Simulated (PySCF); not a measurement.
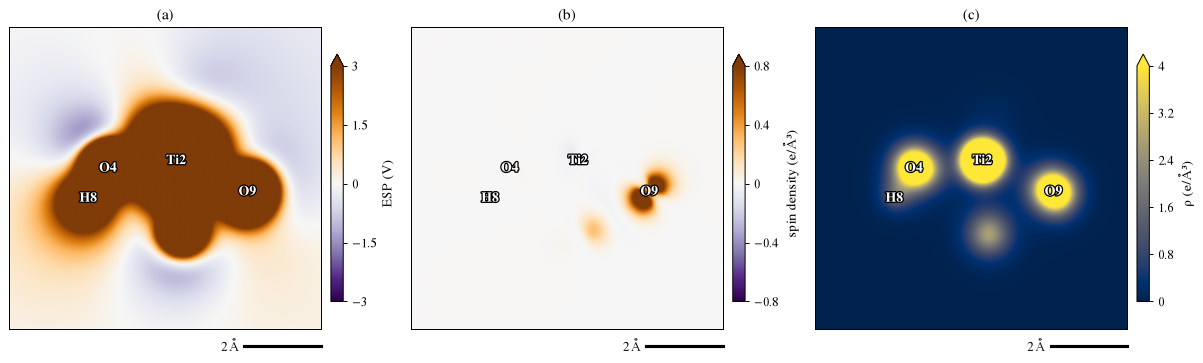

The picture shows: FH₄O₄Ti (doublet). (a) electrostatic potential; (b) spin density; (c) total electron density on the plane of atoms O4, Ti2 and O9.

Geometry: PBE0-D3(BJ)/def2-SVP.

The calculation used PBE0-D3(BJ)/def2-SVPD, SCF density, gas phase (PySCF 2.14.0).

```xyz
10

O     0.3596    0.8082   -1.6031
Ti   -0.6248    0.2181    0.0101
O    -0.0113    0.8037    1.5640
O     0.1171   -1.3876   -0.1813
F    -2.3291   -0.2138    0.0632
H     0.9260    1.5840   -1.4863
H     0.4622    0.2783    2.2177
H     0.6943   -1.7268   -0.8714
O    -1.0949    2.0385   -0.7484
H    -1.6937    1.9767   -1.5080
```

Q: What does the map show?

A: The plane passes through Ti, O and H nuclei. Ti–O (1.78 Å): ρ is about 1.1 e/Å³ halfway. O–H (0.96 Å): ρ is about 3.7 e/Å³ halfway. Ti–O (2.03 Å): ρ is about 0.56 e/Å³ halfway. The unpaired spin (1 electron) lies mostly on O9 (about 0.5) and O1 (about 0.5), in electrons by Hirshfeld's partition. Outside the dense part of the molecule the potential is most negative (−1.4 V) near O4.

Timing: the PySCF run behind this (10 atoms in its input) took 60 s (wall time) on one thread of AMD EPYC 9R45, with a peak memory of 0.61 GiB. The host was shared with other jobs, which can slow a run.
